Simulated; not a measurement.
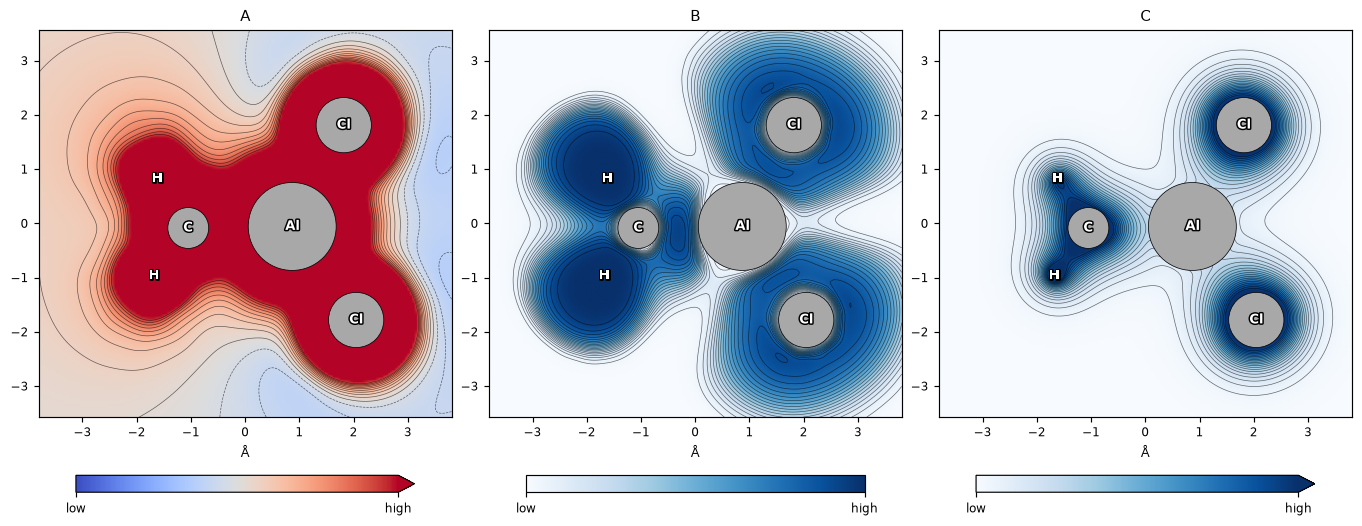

CH₃AlCl₂O: 3 fields on the plane of atoms C4, Al1 and Cl6, with unlabelled colour scales. Grey discs cover the atomic cores.

The product side of a reaction path; geometry: PBE0-D4/def2-TZVP.

Method: RKS PBE0-D4/def2-TZVPP.

> Match the panels to the quantities (electron density, electron localisation function and electrostatic potential).

Panel A: electrostatic potential (strongly positive close to the atoms, with negative regions outside electron-rich atoms). Panel B: electron localisation function. Panel C: electron density. From the grid: C–Al (1.92 Å): the density is about 0.7 e/Å³ at the midpoint; the ELF peaks at about 0.90 between the atoms; a shared but strongly polarised pair. Al–Cl (2.09 Å): the density is about 0.75 e/Å³ at the midpoint; the ELF peaks at about 0.85 in the valence shell of Cl, 0.9 Å from its nucleus, and is about 0.80 at the midpoint.

The PBE0-D4/def2-TZVPP run behind this (8 atoms in its input) took 3.3 s of wall time on 4 threads of Arm Neoverse V1. Command: `dft run in.yaml --threads 4 --pin off --events-out ev --progress --plain --max-ram 9574MiB`. The host was shared, and the program was a development build.
